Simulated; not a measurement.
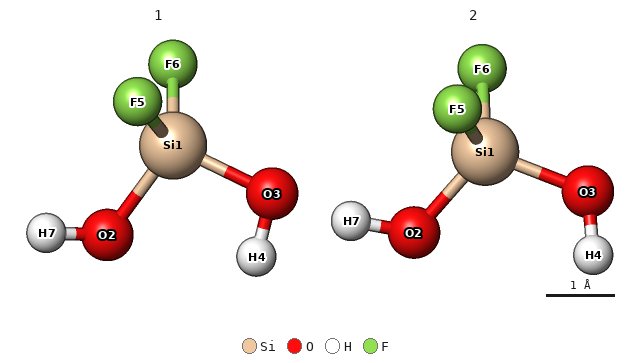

Two geometries of SiH2O2F2, drawn at one scale. One is the start of a relaxation, the other its converged end. A ball-and-stick model, seen face on.

All numbers below come from RKS PBE-D4/def2-SVP. Settings: no spin polarisation; force threshold 0.03 eV/Å; at most 50 steps.

> Which geometry has the lower energy?

Structure 2 is the relaxed one. The run was meant to prepare an end point of a later path (reaction) calculation, from a guessed geometry; whether the relaxed structure still is that end point isn't judged here. The energy falls by 3.54 kcal/mol in 7 accepted moves (8 points after the start). The largest force component goes from 1.3 to 0.0056 eV/Å. The line search rejected the trial step at point 3 of the run, counted from 0. The atom that moves furthest after the best rigid fit is H4 (0.39 Å). Largest moves by element: H 0.39 Å, O 0.14 Å, F 0.14 Å, Si 0.11 Å. Some distances before and after: Si1–O2 1.716 → 1.650 Å, Si1–F5 1.619 → 1.624 Å, O3–H4 0.977 → 0.972 Å. Bond angles that change, for instance: Si1–O3–H4 101.1° → 115.1°, O2–Si1–O3 101.0° → 109.5°, O3–Si1–F6 111.8° → 107.5°. Among other motions, groups turn about Si1–O3 by about 25°.

Time and hardware: the PBE-D4/def2-SVP relaxation behind this (7 atoms in its input) took 4.1 s of wall time on 2 threads of AMD EPYC 9R45 (Zen 5), with a peak memory of 0.19 GiB. The command was `dft run input.yaml --threads 2 --pin off --max-ram 3072MiB --backend cpu --events-out ev --progress --plain --runs-dir out`. The host was shared with other jobs. The program was a development build.
